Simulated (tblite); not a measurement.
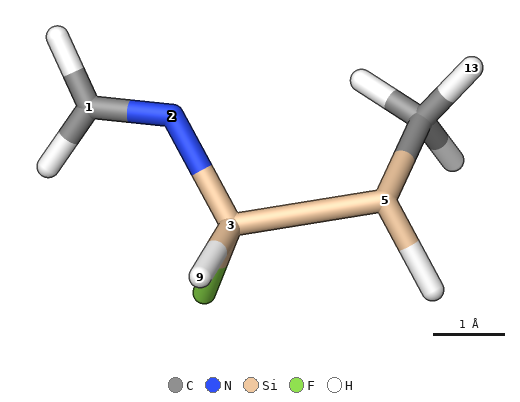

**Figure 1.** The structure as given in the input (stick view, seen at a tilt; atoms are numbered from 1 in the order of the input).

## C₂H₇FNSi₂: geometry relaxation (part 1 of 4)

- system: C₂H₇FNSi₂, multiplicity 2
- method: GFN2-xTB geometry optimisation, gas phase (tblite 0.8.0)

It belongs to a series of runs on one base structure; here: H removed from Si.

The input:
```
{"job": {"kind": "relax", "xc": "GFN2-xTB", "basis": "xTB"}, "charge": 0, "multiplicity": 2}
C     -2.438400     1.185000    -0.143100
N     -1.356000     0.669700     0.249700
Si    -0.766700    -0.892500    -0.359300
F     -1.104800    -1.108900    -2.006900
Si     1.405000    -1.073700     0.072300
C      2.288600     0.418000    -0.607200
H     -3.087500     0.708400    -0.894100
H     -2.738700     2.150400     0.283900
H     -1.478400    -1.963000     0.368400
H      1.913900    -2.254100    -0.626000
H      1.583500     1.249300    -0.778600
H      2.742800     0.164400    -1.576500
H      3.032400     0.747400     0.157800
```

The first line tells a small driver script what to run in tblite; the rest is the geometry in Å.

Launched with:
```bash
OMP_NUM_THREADS=1 python <driver script> task.json out
```

The program's output:
```
step      E/eV     max force
  0    -514.95811    1.359
  1    -515.06145    0.961
  2    -515.13367    0.654
  3    -515.15696    0.572
  4    -515.20516    0.643
  5    -515.22670    0.569
  6    -515.26080    0.570
  7    -515.28247    0.323
  8    -515.29470    0.283
  9    -515.30472    0.264
 10    -515.31151    0.264
 11    -515.31717    0.231
 12    -515.32317    0.242
 13    -515.33003    0.254
 14    -515.33798    0.263
 15    -515.34684    0.309
 16    -515.35516    0.236
 17    -515.36209    0.215
 18    -515.36753    0.238
 19    -515.37173    0.200
 20    -515.37537    0.168
 21    -515.37877    0.152
 22    -515.38211    0.163
 23    -515.38521    0.132
 24    -515.38765    0.138
 25    -515.38942    0.112
 26    -515.39094    0.122
 27    -515.39246    0.110
 28    -515.39394    0.108
 29    -515.39531    0.110
 30    -515.39665    0.096
 31    -515.39804    0.098
 32    -515.39914    0.076
 33    -515.39972    0.055
 34    -515.39999    0.035
 35    -515.40018    0.042
 36    -515.40048    0.057
 37    -515.40103    0.092
 38    -515.40193    0.115
 39    -515.40305    0.106
 40    -515.40409    0.086
 41    -515.40513    0.083
 42    -515.40619    0.095
 43    -515.40738    0.101
 44    -515.40890    0.157
 45    -515.41052    0.096
 46    -515.41192    0.110
 47    -515.41296    0.066
 48    -515.41351    0.062
 49    -515.41408    0.072
 50    -515.41489    0.066
 51    -515.41582    0.070
 52    -515.41672    0.089
 53    -515.41787    0.092
 54    -515.41933    0.105
 55    -515.42111    0.104
 56    -515.42273    0.139
 57    -515.42404    0.085
 58    -515.42526    0.095
 59    -515.42644    0.077
 60    -515.42748    0.055
 61    -515.42807    0.062
 62    -515.42875    0.091
 63    -515.42945    0.076
 64    -515.43061    0.057
 65    -515.43204    0.106
 66    -515.43261    0.087
 67    -515.43348    0.072
 68    -515.43600    0.098
 69    -515.43705    0.092
 70    -515.43804    0.075
 71    -515.43847    0.050
 72    -515.43873    0.031
 73    -515.43889    0.028
 74    -515.43901    0.028
 75    -515.43914    0.036
 76    -515.43938    0.060
 77    -515.43987    0.075
 78    -515.44075    0.109
 79    -515.44168    0.091
 80    -515.44224    0.111
 81    -515.44282    0.046
 82    -515.44311    0.031
 83    -515.44331    0.031
 84    -515.44353    0.031
 85    -515.44369    0.027
 86    -515.44384    0.027
 87    -515.44402    0.034
 88    -515.44431    0.043
 89    -515.44477    0.052
 90    -515.44543    0.071
 91    -515.44624    0.085
 92    -515.44702    0.078
 93    -515.44767    0.083
 94    -515.44814    0.083
 95    -515.44865    0.074
 96    -515.44940    0.088
 97    -515.45037    0.094
 98    -515.45144    0.080
 99    -515.45193    0.113
100    -515.45226    0.062
101    -515.45236    0.049
102    -515.45271    0.038
103    -515.45294    0.034
104    -515.45335    0.056
105    -515.45362    0.051
106    -515.45418    0.061
107    -515.45499    0.092
108    -515.45642    0.118
109    -515.45784    0.136
110    -515.44588    0.557
111    -515.45903    0.068
112    -515.45961    0.068
113    -515.46086    0.118
114    -515.46158    0.073
115    -515.46250    0.055
116    -515.46534    0.190
117    -515.46704    0.117
118    -515.46848    0.113
119    -515.46981    0.154
120    -515.46804    0.333
121    -515.47473    0.155
122    -515.47691    0.130
123    -515.47996    0.147
124    -515.48455    0.195
125    -515.48496    0.202
126    -515.48959    0.161
127    -515.49005    0.221
128    -515.49225    0.099
129    -515.49340    0.078
130    -515.49446    0.096
131    -515.49516    0.120
132    -515.49581    0.116
133    -515.49653    0.061
134    -515.49710    0.052
135    -515.49753    0.055
136    -515.49821    0.063
137    -515.49910    0.065
138    -515.50005    0.068
139    -515.50118    0.108
140    -515.50224    0.088
141    -515.50385    0.138
142    -515.50607    0.173
143    -515.51076    0.181
144    -515.51569    0.231
145    -515.52200    0.184
146    -515.51920    0.448
147    -515.53038    0.167
148    -515.53289    0.198
149    -515.53534    0.090
150    -515.53705    0.228
151    -515.53836    0.111
152    -515.53932    0.063
153    -515.54022    0.109
154    -515.54052    0.055
155    -515.54094    0.046
156    -515.54120    0.036
157    -515.54141    0.047
158    -515.54163    0.045
159    -515.54191    0.042
160    -515.54215    0.035
161    -515.54234    0.032
162    -515.54259    0.034
163    -515.54291    0.049
164    -515.54342    0.117
165    -515.54424    0.135
166    -515.54572    0.179
167    -515.54689    0.128
168    -515.54866    0.143
169    -515.55053    0.122
170    -515.55141    0.182
171    -515.55290    0.129
172    -515.55357    0.169
173    -515.55516    0.059
174    -515.55631    0.133
175    -515.55766    0.110
176    -515.55936    0.181
177    -515.55952    0.149
178    -515.56156    0.102
179    -515.56249    0.117
180    -515.56350    0.122
181    -515.56456    0.063
182    -515.56384    0.232
183    -515.56582    0.065
184    -515.56655    0.046
185    -515.56511    0.345
186    -515.56805    0.081
187    -515.56876    0.065
188    -515.56911    0.208
189    -515.57009    0.049
190    -515.57059    0.045
191    -515.57050    0.190
192    -515.57174    0.037
193    -515.57199    0.044
194    -515.57210    0.087
195    -515.57233    0.039
196    -515.57243    0.033
197    -515.57264    0.024
198    -515.57271    0.021
199    -515.57279    0.025
200    -515.57292    0.020
201    -515.57298    0.018
202    -515.57305    0.017
203    -515.57310    0.019
204    -515.57315    0.015
205    -515.57318    0.013
206    -515.57321    0.012
207    -515.57323    0.010
208    -515.57325    0.009
```

Trajectory as extended XYZ (Å, eV, eV/Å), 61 of the 209 frames kept, from step=0 to step=208:
```
13
Properties=species:S:1:pos:R:3:forces:R:3 step=0 energy=-514.95811
C    -2.4384    1.1850   -0.1431    0.2310  -0.0240   0.1130
N    -1.3560    0.6697    0.2497   -0.0950  -0.9430  -0.6530
Si   -0.7667   -0.8925   -0.3593   -1.2950   0.2960  -0.2870
F    -1.1048   -1.1089   -2.0069   -0.0100   0.1460   1.3310
Si    1.4050   -1.0737    0.0723   -0.0440  -0.4780   0.0850
C     2.2886    0.4180   -0.6072    0.6760   0.9320   0.1740
H    -3.0875    0.7084   -0.8941   -0.0010   0.4290   0.2160
H    -2.7387    2.1504    0.2839    0.0040  -0.3420  -0.2490
H    -1.4784   -1.9630    0.3684   -0.1030   0.2350  -0.4320
H     1.9139   -2.2541   -0.6260    0.2970  -0.2800   0.0720
H     1.5835    1.2493   -0.7786    0.4080  -0.3290   0.1560
H     2.7428    0.1644   -1.5765    0.1730   0.3520   0.5370
H     3.0324    0.7474    0.1578   -0.2430   0.0070  -1.0630
13
Properties=species:S:1:pos:R:3:forces:R:3 step=3 energy=-515.15696
C    -2.4307    1.1810   -0.1429   -0.1950   0.0430  -0.1390
N    -1.3640    0.6267    0.2207   -0.0020   0.0280   0.1370
Si   -0.8129   -0.8895   -0.3623    0.3250  -0.3050   0.3590
F    -1.1120   -1.1028   -1.9419   -0.2640  -0.0660  -0.0730
Si    1.3937   -1.0868    0.0669   -0.1210   0.0290  -0.2380
C     2.3050    0.4378   -0.6018   -0.1410  -0.2900   0.0730
H    -3.0927    0.7362   -0.8844   -0.2290   0.2030  -0.0970
H    -2.7359    2.1348    0.2730    0.1040   0.0230   0.0330
H    -1.4916   -1.9541    0.3430   -0.3480  -0.1770  -0.1050
H     1.9343   -2.2722   -0.6209    0.1860  -0.0900   0.1190
H     1.6008    1.2419   -0.7702   -0.0140   0.1640   0.0460
H     2.7599    0.1868   -1.5509    0.2790   0.1540  -0.0480
H     3.0416    0.7608    0.1120    0.4200   0.2850  -0.0660
13
Properties=species:S:1:pos:R:3:forces:R:3 step=7 energy=-515.28247
C    -2.4443    1.1787   -0.1620   -0.1940   0.1740   0.0220
N    -1.3981    0.5985    0.2205   -0.0370  -0.2310  -0.0140
Si   -0.8229   -0.9431   -0.3060   -0.2980  -0.0570  -0.1120
F    -1.1873   -1.1179   -1.8929   -0.0950  -0.0840   0.0540
Si    1.4023   -1.1047    0.0137    0.1760   0.2300   0.0680
C     2.3347    0.4427   -0.5904    0.1980   0.1790  -0.1470
H    -3.1552    0.8042   -0.9091    0.1640   0.0030   0.0450
H    -2.7051    2.1385    0.2762    0.0690   0.0450  -0.0120
H    -1.6048   -2.0101    0.3035   -0.0480  -0.0250  -0.0200
H     2.0006   -2.3073   -0.5806    0.1300  -0.0570   0.0250
H     1.6252    1.2558   -0.7468    0.0770  -0.0690   0.0160
H     2.8282    0.2416   -1.5365   -0.0910  -0.0250  -0.2060
H     3.1225    0.8234    0.0507   -0.0510  -0.0830   0.2810
13
Properties=species:S:1:pos:R:3:forces:R:3 step=10 energy=-515.31151
C    -2.4561    1.1879   -0.1610    0.1200  -0.0670   0.0570
N    -1.4227    0.5773    0.2221   -0.1240  -0.0970  -0.0040
Si   -0.8465   -0.9643   -0.3014    0.0970  -0.0620   0.0060
F    -1.2213   -1.1351   -1.8855   -0.0640  -0.0970  -0.0080
Si    1.4228   -1.0872    0.0039   -0.2540   0.0420  -0.0580
C     2.3667    0.4606   -0.6020   -0.0550  -0.1290  -0.0020
H    -3.1577    0.8207   -0.9161    0.0580   0.0620   0.0150
H    -2.6891    2.1522    0.2794    0.0220   0.0430  -0.0170
H    -1.6441   -2.0348    0.2953    0.0740   0.0540  -0.0320
H     2.0309   -2.3154   -0.5629    0.0260   0.1520   0.0890
H     1.6392    1.2560   -0.7401    0.0760   0.0890  -0.0350
H     2.8364    0.2539   -1.5593    0.0220   0.0820  -0.0730
H     3.1371    0.8285    0.0680    0.0000  -0.0720   0.0620
13
Properties=species:S:1:pos:R:3:forces:R:3 step=14 energy=-515.33798
C    -2.4516    1.1896   -0.1511   -0.0520   0.0260  -0.0600
N    -1.4567    0.5270    0.2349    0.1460   0.0780   0.1290
Si   -0.8607   -0.9940   -0.3074   -0.2270   0.0660  -0.1160
F    -1.2696   -1.1801   -1.8809   -0.0300  -0.0820  -0.0820
Si    1.3897   -1.0617   -0.0197    0.1450   0.0180  -0.0100
C     2.3823    0.4581   -0.6147   -0.0730   0.1340  -0.0130
H    -3.1469    0.8546   -0.9228   -0.0350   0.0570  -0.0740
H    -2.6625    2.1683    0.2785    0.0980  -0.1140   0.0450
H    -1.6604   -2.0504    0.2846    0.0220  -0.1470   0.1010
H     2.0633   -2.2783   -0.5204   -0.0160   0.0530   0.0520
H     1.6783    1.2779   -0.7426    0.0350   0.0880   0.0030
H     2.8485    0.2868   -1.5871    0.0320  -0.0120   0.1860
H     3.1419    0.8026    0.0892   -0.0460  -0.1670  -0.1610
13
Properties=species:S:1:pos:R:3:forces:R:3 step=17 energy=-515.36209
C    -2.4433    1.1888   -0.1469    0.0050   0.0360  -0.0170
N    -1.4783    0.4913    0.2641   -0.0130   0.0380  -0.2110
Si   -0.9005   -1.0176   -0.3286   -0.1030  -0.0310   0.0360
F    -1.3263   -1.2432   -1.8936   -0.0270  -0.0120  -0.0160
Si    1.3606   -1.0304   -0.0485   -0.1120   0.0840   0.0320
C     2.3803    0.4691   -0.6294   -0.0380   0.1110  -0.0060
H    -3.1388    0.8997   -0.9417    0.1070   0.0070   0.0140
H    -2.6195    2.1694    0.2867    0.0180  -0.0390   0.0960
H    -1.6683   -2.0892    0.2902    0.0860  -0.0740   0.0470
H     2.0949   -2.2273   -0.4657    0.0420  -0.1520  -0.0330
H     1.7239    1.3230   -0.7461   -0.0910   0.1700   0.0350
H     2.8680    0.3195   -1.5891    0.0200  -0.1370  -0.0140
H     3.1431    0.7474    0.0889    0.1050  -0.0010   0.0370
13
Properties=species:S:1:pos:R:3:forces:R:3 step=21 energy=-515.37877
C    -2.4372    1.1975   -0.1491    0.0330   0.0200  -0.0250
N    -1.4815    0.4784    0.2438    0.0410  -0.0280  -0.0460
Si   -0.9315   -1.0363   -0.3404    0.0990  -0.0530  -0.0440
F    -1.3589   -1.2792   -1.9035   -0.0440  -0.0310   0.0320
Si    1.3309   -1.0075   -0.0622    0.0810  -0.0290  -0.0680
C     2.3711    0.4930   -0.6340    0.0170  -0.0450   0.0510
H    -3.1195    0.9238   -0.9545   -0.0460   0.0680  -0.0440
H    -2.5966    2.1659    0.3124   -0.0270   0.0150   0.0510
H    -1.6505   -2.1236    0.3059    0.0270  -0.0380   0.0240
H     2.1057   -2.2140   -0.4404   -0.1140   0.0960   0.0320
H     1.7388    1.3744   -0.7417    0.1220  -0.0630   0.0260
H     2.8721    0.3110   -1.5856   -0.1370   0.0070   0.0330
H     3.1528    0.7171    0.0897   -0.0530   0.0820  -0.0230
13
Properties=species:S:1:pos:R:3:forces:R:3 step=24 energy=-515.38765
C    -2.4273    1.2056   -0.1536    0.0000  -0.0330  -0.0360
N    -1.4838    0.4600    0.2197    0.0120   0.0280   0.0350
Si   -0.9380   -1.0610   -0.3512   -0.0540   0.0550  -0.0260
F    -1.3935   -1.3121   -1.9030   -0.0400  -0.0680  -0.0240
Si    1.3160   -0.9931   -0.0826    0.0460   0.0590   0.0780
C     2.3703    0.5014   -0.6299    0.0240   0.0010   0.0100
H    -3.1119    0.9557   -0.9685   -0.0180   0.1130   0.0170
H    -2.5829    2.1661    0.3368    0.0360  -0.1290  -0.0340
H    -1.6367   -2.1525    0.3165    0.0410   0.0200   0.0000
H     2.1014   -2.1924   -0.4160   -0.0150  -0.0430  -0.0280
H     1.7685    1.4021   -0.7338    0.0090  -0.0630   0.0220
H     2.8569    0.3093   -1.5847   -0.0480   0.0290  -0.0190
H     3.1566    0.7114    0.0907    0.0070   0.0300   0.0040
13
Properties=species:S:1:pos:R:3:forces:R:3 step=28 energy=-515.39394
C    -2.4191    1.2056   -0.1621   -0.0110   0.0200   0.0270
N    -1.4834    0.4497    0.2061   -0.0350  -0.0450  -0.0170
Si   -0.9468   -1.0700   -0.3664    0.0690  -0.0240  -0.0410
F    -1.4264   -1.3510   -1.9068   -0.0140  -0.0440   0.0050
Si    1.3086   -0.9764   -0.0783   -0.0080  -0.0460   0.0620
C     2.3744    0.5074   -0.6247   -0.0080  -0.0010  -0.0040
H    -3.1102    0.9985   -0.9797   -0.0010  -0.0270  -0.0590
H    -2.5667    2.1475    0.3524    0.0040   0.0940   0.0530
H    -1.6147   -2.1666    0.3244    0.0180   0.0390  -0.0030
H     2.0919   -2.1838   -0.4047   -0.0280   0.0070  -0.0140
H     1.7859    1.4141   -0.7225   -0.0820   0.0160   0.0250
H     2.8378    0.3127   -1.5895    0.0400   0.0230  -0.0020
H     3.1644    0.7127    0.0923    0.0590  -0.0120  -0.0320
13
Properties=species:S:1:pos:R:3:forces:R:3 step=31 energy=-515.39804
C    -2.4184    1.2080   -0.1657   -0.0100   0.0330   0.0070
N    -1.4846    0.4455    0.1913   -0.0710  -0.0170  -0.0150
Si   -0.9367   -1.0710   -0.3797    0.0050   0.0030  -0.0190
F    -1.4390   -1.3734   -1.9080    0.0110  -0.0290  -0.0120
Si    1.3115   -0.9766   -0.0557    0.0920   0.0210  -0.0280
C     2.3756    0.5095   -0.6187   -0.0310   0.0010   0.0120
H    -3.1104    1.0166   -0.9911    0.0650  -0.0080   0.0210
H    -2.5624    2.1437    0.3670   -0.0040   0.0180  -0.0020
H    -1.5945   -2.1601    0.3283   -0.0150   0.0070   0.0210
H     2.0747   -2.1900   -0.4126   -0.0110   0.0230   0.0060
H     1.7734    1.4122   -0.7094    0.0160  -0.0610   0.0280
H     2.8276    0.3138   -1.5914   -0.0100   0.0400   0.0640
H     3.1787    0.7223    0.0859   -0.0370  -0.0300  -0.0840
13
Properties=species:S:1:pos:R:3:forces:R:3 step=35 energy=-515.40018
C    -2.4168    1.2127   -0.1657    0.0110   0.0000  -0.0040
N    -1.4987    0.4310    0.1867    0.0050  -0.0020   0.0160
Si   -0.9388   -1.0777   -0.3908   -0.0030  -0.0030   0.0110
F    -1.4555   -1.4018   -1.9109    0.0360  -0.0080   0.0040
Si    1.3112   -0.9683   -0.0544   -0.0270  -0.0250  -0.0210
C     2.3745    0.5122   -0.6181    0.0020   0.0000  -0.0060
H    -3.1003    1.0360   -0.9987    0.0040   0.0180  -0.0270
H    -2.5523    2.1449    0.3758   -0.0090   0.0010   0.0060
H    -1.5876   -2.1625    0.3331   -0.0050   0.0090   0.0180
H     2.0737   -2.1816   -0.4044    0.0120  -0.0100  -0.0040
H     1.7771    1.4159   -0.6989   -0.0220   0.0140   0.0260
H     2.8246    0.3254   -1.5908   -0.0170   0.0020  -0.0300
H     3.1845    0.7142    0.0774    0.0120   0.0040   0.0120
13
Properties=species:S:1:pos:R:3:forces:R:3 step=38 energy=-515.40193
C    -2.4113    1.2191   -0.1700   -0.0310   0.0070   0.0060
N    -1.5123    0.4181    0.1839    0.0810  -0.0260   0.0350
Si   -0.9449   -1.0839   -0.3951    0.0260  -0.0260  -0.0140
F    -1.4548   -1.4338   -1.9127    0.0380   0.0070   0.0320
Si    1.3064   -0.9667   -0.0643    0.0090  -0.0590   0.0140
C     2.3727    0.5154   -0.6176   -0.0070   0.0090   0.0010
H    -3.0834    1.0665   -1.0133   -0.0420   0.0010  -0.1070
H    -2.5473    2.1401    0.3860   -0.0030   0.0620   0.0490
H    -1.5818   -2.1617    0.3474   -0.0200  -0.0100   0.0170
H     2.0769   -2.1811   -0.4001   -0.0090   0.0180  -0.0110
H     1.7740    1.4205   -0.6744   -0.0050   0.0130  -0.0110
H     2.8090    0.3372   -1.5989   -0.0270   0.0340  -0.0120
H     3.1924    0.7108    0.0695   -0.0080  -0.0310   0.0010
```

Cost: the GFN2-xTB geometry optimisation behind this (13 atoms in its input) took 1.4 s (wall time) on one thread of Arm Neoverse V1, with a peak memory of 0.18 GiB. The host was shared with other jobs.
